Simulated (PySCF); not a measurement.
Geometry relaxation, with input and output: C2H10OSi2

System: C2H10OSi2.
Method: PBE0-D3(BJ)/def2-SVP geometry optimisation, gas phase (PySCF 2.14.0).

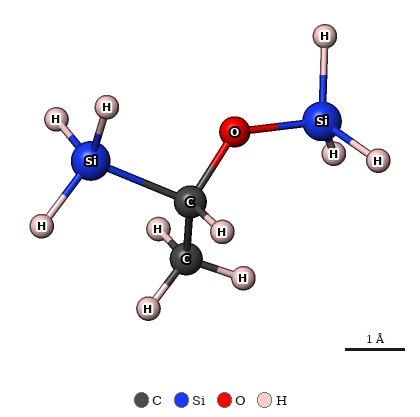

Fig. 1: The input geometry (ball-and-stick view, seen at a tilt). Bond lengths as drawn: C–C 1.53 Å, C–H 1.06 to 1.12 Å, C–O 1.45 Å, C–Si 1.93 Å, H–Si 1.44 to 1.48 Å and O–Si 1.59 Å.

Input file:
```
{"job": {"xc": "PBE0", "basis": "def2-SVP", "d3": "d3bj", "grid": 1, "shake": 0.01, "kind": "geom"}, "charge": 0, "multiplicity": 1}
C     -0.829860    -1.299420     0.162750
C     -0.389160     0.149170     0.394850
Si    -1.549740     1.491080    -0.352590
O      0.890060     0.413780    -0.241060
Si     2.303140    -0.289960    -0.079780
H     -1.833260    -1.418950     0.605060
H     -0.908050    -1.473200    -0.908700
H     -0.133550    -1.978570     0.590970
H     -0.249120     0.299980     1.497500
H     -2.862300     1.375970     0.272060
H     -0.952360     2.796920    -0.046660
H     -1.597500     1.265270    -1.778940
H      3.066280     0.625560    -0.905810
H      2.711770    -0.298970     1.342970
H      2.318310    -1.676030    -0.559850
```

The first line tells a small driver script what to run in PySCF; the rest is the geometry in Å.

Hardware: 1 CPU thread, shared host.

Command:
```bash
OMP_NUM_THREADS=1 python <driver script> task.json out
```

Output:
```
step   0  E = -735.71361740  max force = 0.072401
step   1  E = -735.72591618  max force = 0.008825
step   2  E = -735.72635366  max force = 0.003239
step   3  E = -735.72655294  max force = 0.001494
step   4  E = -735.72663995  max force = 0.002312
step   5  E = -735.72671248  max force = 0.001657
step   6  E = -735.72675558  max force = 0.000935
step   7  E = -735.72678360  max force = 0.000836
step   8  E = -735.72679218  max force = 0.000936
step   9  E = -735.72679279  max force = 0.000498
step  10  E = -735.72679291  max force = 0.000181
optimisation converged
```

Trajectory as extended XYZ (Å, eV, eV/Å), 7 of the 11 frames kept, from step=0 to step=10:
```
15
Properties=species:S:1:pos:R:3:forces:R:3 step=0 energy=-20019.78724
C    -0.8299   -1.2994    0.1628   -1.0302   1.8324  -0.2584
C    -0.3892    0.1492    0.3948    0.9238  -0.0528  -0.0309
Si   -1.5497    1.4911   -0.3526    0.9775  -0.5759   0.9255
O     0.8901    0.4138   -0.2411   -3.7230   0.9751   0.1090
Si    2.3031   -0.2900   -0.0798    1.5442  -0.6003   0.4315
H    -1.8333   -1.4189    0.6051    0.1390  -0.2868   0.0403
H    -0.9081   -1.4732   -0.9087   -0.0131  -0.2523  -0.4090
H    -0.1336   -1.9786    0.5910    0.7725  -1.0277   0.5924
H    -0.2491    0.3000    1.4975   -0.2078   0.0846  -0.4199
H    -2.8623    1.3760    0.2721   -0.7323   0.0005   0.1975
H    -0.9524    2.7969   -0.0467    0.0911   0.4549   0.0380
H    -1.5975    1.2653   -1.7789   -0.1556  -0.1003  -0.9421
H     3.0663    0.6256   -0.9058    0.9904   0.1472  -0.3646
H     2.7118   -0.2990    1.3430    0.2808  -0.0426   0.3360
H     2.3183   -1.6760   -0.5598    0.1427  -0.5562  -0.2452
15
Properties=species:S:1:pos:R:3:forces:R:3 step=2 energy=-20020.13382
C    -0.8000   -1.2820    0.1739    0.0184  -0.0147   0.0192
C    -0.3555    0.1564    0.3803    0.0137   0.0597  -0.0269
Si   -1.6148    1.4479   -0.2399    0.0255  -0.0030  -0.0045
O     0.8208    0.4729   -0.3521    0.1666  -0.1413  -0.0145
Si    2.3245   -0.2376   -0.1709   -0.1328   0.0952  -0.0017
H    -1.7533   -1.4751    0.6899    0.0063  -0.0014   0.0038
H    -0.9360   -1.4981   -0.8972   -0.0114   0.0005  -0.0010
H    -0.0589   -1.9976    0.5715   -0.0201   0.0236  -0.0230
H    -0.1716    0.3241    1.4611   -0.0338   0.0101   0.0115
H    -2.9411    1.2910    0.4371    0.0080  -0.0191   0.0173
H    -1.0891    2.8188    0.0269   -0.0095   0.0014   0.0037
H    -1.7912    1.2543   -1.7105   -0.0240   0.0075   0.0040
H     3.2709    0.5870   -0.9679   -0.0041   0.0123  -0.0042
H     2.7268   -0.2387    1.2718   -0.0088  -0.0247   0.0038
H     2.3485   -1.6443   -0.6775    0.0060  -0.0059   0.0125
15
Properties=species:S:1:pos:R:3:forces:R:3 step=3 energy=-20020.13924
C    -0.8017   -1.2765    0.1645   -0.0768   0.0321  -0.0225
C    -0.3454    0.1600    0.3571    0.0541   0.0451  -0.0225
Si   -1.6148    1.4495   -0.2409   -0.0075   0.0053   0.0112
O     0.8339    0.4571   -0.3797   -0.0719  -0.0636  -0.0038
Si    2.3298   -0.2445   -0.1631    0.0284   0.0479  -0.0007
H    -1.7478   -1.4619    0.6972    0.0189   0.0038  -0.0054
H    -0.9575   -1.4973   -0.9031   -0.0075   0.0059   0.0008
H    -0.0608   -1.9934    0.5507    0.0557  -0.0403   0.0228
H    -0.1582    0.3348    1.4366   -0.0167  -0.0007   0.0099
H    -2.9168    1.2731    0.4778    0.0056  -0.0036   0.0081
H    -1.0958    2.8244    0.0200   -0.0019  -0.0045  -0.0042
H    -1.8403    1.2631   -1.7052   -0.0040   0.0034  -0.0047
H     3.2805    0.5828   -0.9534    0.0186  -0.0165   0.0103
H     2.7023   -0.2345    1.2877   -0.0011  -0.0070   0.0066
H     2.3727   -1.6577   -0.6496    0.0061  -0.0073  -0.0061
15
Properties=species:S:1:pos:R:3:forces:R:3 step=5 energy=-20020.14358
C    -0.8177   -1.2773    0.1493   -0.0102   0.0023  -0.0117
C    -0.3355    0.1539    0.3215    0.0177   0.0121   0.0326
Si   -1.6135    1.4519   -0.2371   -0.0101   0.0011   0.0069
O     0.8384    0.4191   -0.4311   -0.0852   0.0071  -0.0430
Si    2.3413   -0.2420   -0.1548    0.0685  -0.0238   0.0337
H    -1.7462   -1.4495    0.7152    0.0024  -0.0011   0.0026
H    -1.0133   -1.4992   -0.9114    0.0021   0.0004   0.0008
H    -0.0695   -2.0018    0.5122    0.0060  -0.0021   0.0000
H    -0.1340    0.3349    1.3982    0.0025  -0.0152   0.0013
H    -2.8785    1.2713    0.5438   -0.0029   0.0088  -0.0043
H    -1.0827    2.8256    0.0045    0.0052  -0.0007  -0.0051
H    -1.9098    1.2731   -1.6901    0.0071  -0.0028  -0.0020
H     3.3081    0.5802   -0.9304    0.0037  -0.0013   0.0029
H     2.6612   -0.1944    1.3085   -0.0042   0.0094  -0.0030
H     2.4317   -1.6668   -0.6019   -0.0027   0.0058  -0.0117
15
Properties=species:S:1:pos:R:3:forces:R:3 step=7 energy=-20020.14551
C    -0.8405   -1.2911    0.1394    0.0347  -0.0134  -0.0006
C    -0.3352    0.1331    0.3059   -0.0368  -0.0059   0.0430
Si   -1.6029    1.4516   -0.2303    0.0080   0.0007  -0.0057
O     0.8268    0.3789   -0.4691    0.0405   0.0072  -0.0292
Si    2.3481   -0.2257   -0.1479   -0.0178   0.0003   0.0071
H    -1.7539   -1.4566    0.7309   -0.0072  -0.0013   0.0028
H    -1.0674   -1.5045   -0.9168    0.0002  -0.0014  -0.0003
H    -0.0883   -2.0252    0.4767   -0.0209   0.0167  -0.0098
H    -0.1136    0.3082    1.3799    0.0097  -0.0097  -0.0055
H    -2.8550    1.3035    0.5775   -0.0041   0.0030  -0.0046
H    -1.0377    2.8154   -0.0109    0.0017   0.0007   0.0008
H    -1.9310    1.2712   -1.6764    0.0012  -0.0046   0.0021
H     3.3097    0.6016   -0.9247   -0.0069   0.0069  -0.0036
H     2.6307   -0.1237    1.3199   -0.0011  -0.0010  -0.0008
H     2.4900   -1.6576   -0.5574   -0.0012   0.0017   0.0044
15
Properties=species:S:1:pos:R:3:forces:R:3 step=8 energy=-20020.14575
C    -0.8476   -1.2977    0.1358    0.0202  -0.0069  -0.0006
C    -0.3371    0.1242    0.3058   -0.0295  -0.0062   0.0213
Si   -1.5977    1.4505   -0.2282    0.0083   0.0023  -0.0057
O     0.8217    0.3682   -0.4762    0.0481  -0.0008  -0.0084
Si    2.3487   -0.2170   -0.1443   -0.0317   0.0128  -0.0063
H    -1.7583   -1.4632    0.7317   -0.0041  -0.0001  -0.0002
H    -1.0808   -1.5057   -0.9201   -0.0010  -0.0001  -0.0003
H    -0.0958   -2.0351    0.4652   -0.0103   0.0079  -0.0044
H    -0.1086    0.2943    1.3789    0.0060  -0.0035  -0.0039
H    -2.8519    1.3167    0.5789   -0.0020  -0.0006  -0.0022
H    -1.0201    2.8098   -0.0135   -0.0009   0.0000   0.0021
H    -1.9265    1.2677   -1.6739   -0.0011  -0.0027   0.0015
H     3.3028    0.6119   -0.9288   -0.0042   0.0031  -0.0021
H     2.6252   -0.0938    1.3228    0.0010  -0.0036   0.0015
H     2.5059   -1.6517   -0.5374    0.0009  -0.0016   0.0074
15
Properties=species:S:1:pos:R:3:forces:R:3 step=10 energy=-20020.14577
C    -0.8519   -1.3038    0.1282   -0.0068   0.0025  -0.0017
C    -0.3396    0.1163    0.3058    0.0026  -0.0015  -0.0093
Si   -1.5940    1.4483   -0.2278   -0.0002   0.0011   0.0002
O     0.8193    0.3620   -0.4782    0.0010  -0.0022   0.0092
Si    2.3491   -0.2068   -0.1364   -0.0035   0.0061  -0.0038
H    -1.7630   -1.4709    0.7235    0.0013   0.0003  -0.0023
H    -1.0864   -1.5052   -0.9286    0.0001   0.0007  -0.0004
H    -0.1018   -2.0440    0.4527    0.0048  -0.0038   0.0018
H    -0.1077    0.2805    1.3788   -0.0012   0.0010   0.0009
H    -2.8523    1.3209    0.5740    0.0004  -0.0020  -0.0001
H    -1.0104    2.8046   -0.0104   -0.0015  -0.0004   0.0007
H    -1.9189    1.2659   -1.6743   -0.0002   0.0007  -0.0008
H     3.2953    0.6159   -0.9370    0.0013  -0.0018   0.0010
H     2.6256   -0.0568    1.3283    0.0011   0.0007   0.0014
H     2.5168   -1.6476   -0.5020    0.0009  -0.0013   0.0031
```

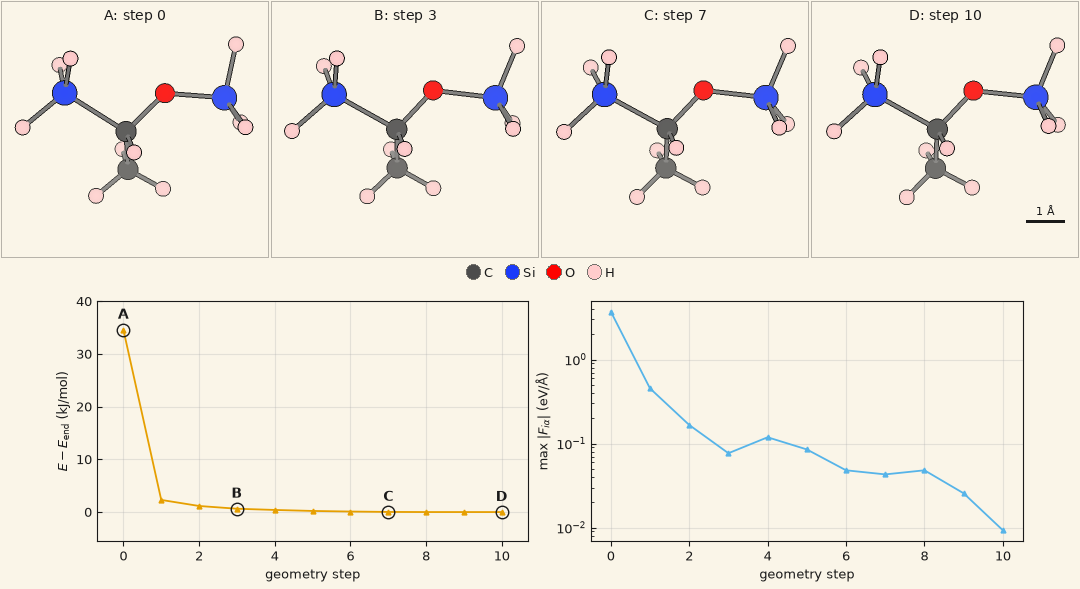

Fig. 2: Frames of the relaxation (ball-and-stick view, seen at a tilt) above the curves, on which the letters mark them (steps are counted from 0).

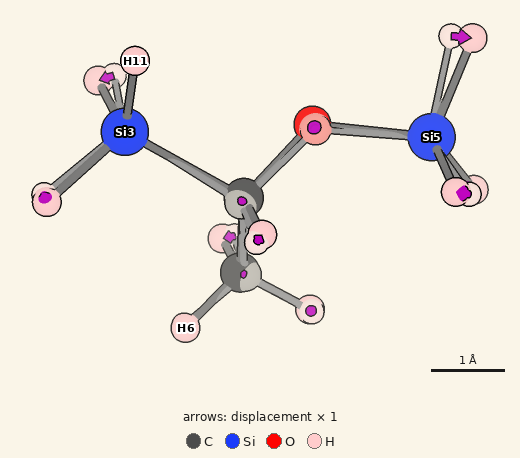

Fig. 3: Start (faint) and end (solid) with the displacements as pink arrows, at true length (ball-and-stick view, seen at a tilt). The two geometries are laid on each other by the best rigid fit. The largest move after the best rigid fit is that of H13, 0.30 Å. By element the largest moves are H 0.30 Å, O 0.23 Å, C 0.11 Å, Si 0.06 Å. Among the contacts that change: O4–Si5 1.587 → 1.668 Å, Si3–H12 1.445 → 1.494 Å, C1–H8 1.063 → 1.103 Å, Si3–H10 1.458 → 1.498 Å. Among the angles that change: O4–Si5–H13 97.5° → 106.5°, C2–O4–Si5 131.2° → 125.2°, H13–Si5–H15 113.9° → 109.3°. The energy falls by 34.6 kJ/mol in 10 geometry steps. Largest force component: 3.7 eV/Å at the start, 0.0093 eV/Å at the end. (Atoms are counted from 1 in the order of the input.)

Key numbers:

| quantity | value |
| --- | --- |
| outcome | converged |
| total energy | −735.726793 hartree |
| dipole moment | 1.28 D |
| point group | C1 |
| wall time | 77 s |
| peak memory | 0.49 GiB |

Hardware used: one thread of Arm Neoverse V1. The machine was shared with other jobs.
